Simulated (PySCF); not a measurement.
## Electronic structure of C$_{5}$H$_{10}$O$_{2}$Si in real space

| atom | x (Å) | y (Å) | z (Å) |
| --- | --- | --- | --- |
| C | 2.9767 | 0.3055 | -0.0691 |
| C | 2.1731 | -0.7387 | 0.1515 |
| C | 1.0065 | -1.1351 | -0.6916 |
| Si | -0.6156 | -0.7231 | 0.1538 |
| O | -0.5978 | -1.5933 | 1.5667 |
| O | -1.9486 | -1.2385 | -0.7094 |
| C | -0.7704 | 1.1128 | 0.4495 |
| C | -1.9059 | 1.7880 | 0.2333 |
| H | 2.8523 | 0.9489 | -0.9467 |
| H | 3.7917 | 0.5511 | 0.6165 |
| H | 2.3357 | -1.3480 | 1.0489 |
| H | 1.0344 | -0.6260 | -1.6701 |
| H | 1.0033 | -2.2224 | -0.8816 |
| H | -1.3557 | -1.4707 | 2.1458 |
| H | -2.1234 | -0.7911 | -1.5417 |
| H | 0.1024 | 1.6644 | 0.8226 |
| H | -1.9971 | 2.8651 | 0.4152 |
| H | -2.8073 | 1.2834 | -0.1350 |

Geometry: PBE0-D3(BJ)/def2-SVP.

The calculation used B3LYP/def2-SVPD, SCF density, gas phase in PySCF.

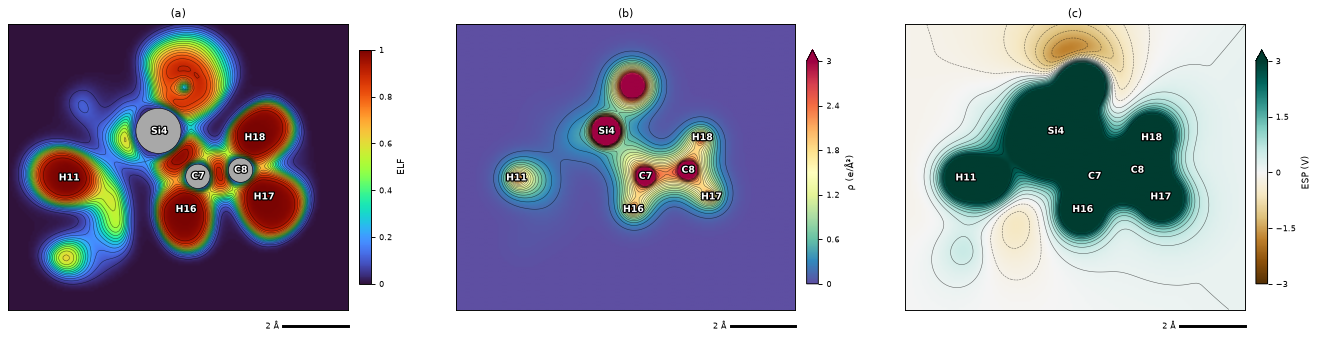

Figure 1. (a) electron localisation function; (b) total electron density; (c) molecular electrostatic potential on the plane of atoms C7, C8 and H17. Grey discs cover the atomic cores in the ELF map.

### What does the map show?

- The plane passes through Si, C and H nuclei.
- C–C (1.34 Å): ρ is about 2.3 e/Å³ halfway; the ELF peaks at about 0.95 between the atoms: a short, multiple covalent bond.
- C–Si (1.87 Å): ρ at the midpoint is about 1 e/Å³; the ELF peaks at about 1 between the atoms: a covalent bond.
- C–H (1.10 Å): the density is about 1.9 e/Å³ at the midpoint; the ELF climbs to about 1 towards the hydrogen, as it does in any bond to H (a covalent bond by its length).
- The ELF also peaks beside O6, away from the bonds: lone-pair regions.
- In this plane, outside the dense part of the molecule, the potential is most negative (−1.8 V) near O6, which lies off the plane.

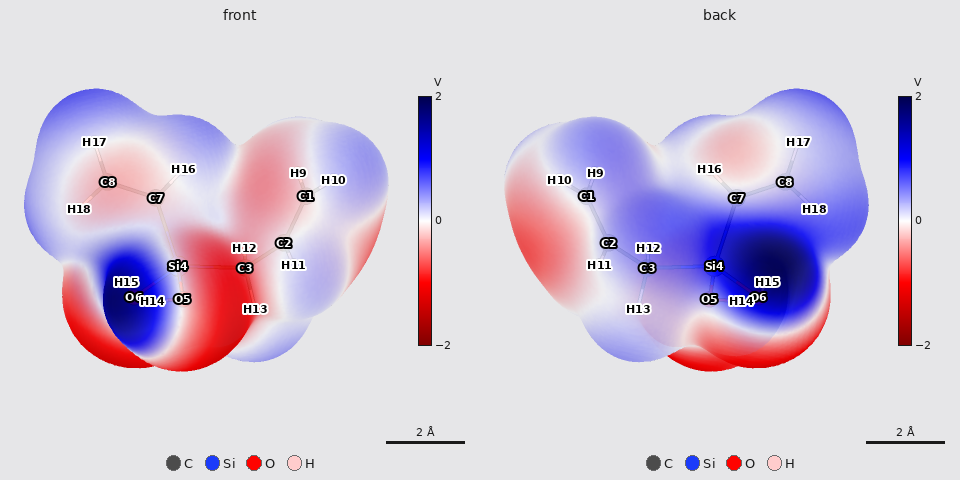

Figure 2. The electrostatic potential painted on the density surface at 0.001 e/bohr³, seen from the front and from behind; red is negative and blue positive.

### Describe the electrostatic potential map.

The most negative region (about −1.2 V) lies over O5 and O6, the most positive (about +1.9 V) over H15.

The TDDFT B3LYP/def2-SVPD run behind this (18 atoms in its input) took 68 s on one thread of Arm Neoverse V1, with a peak memory of 1 GiB. The host was shared with other jobs.
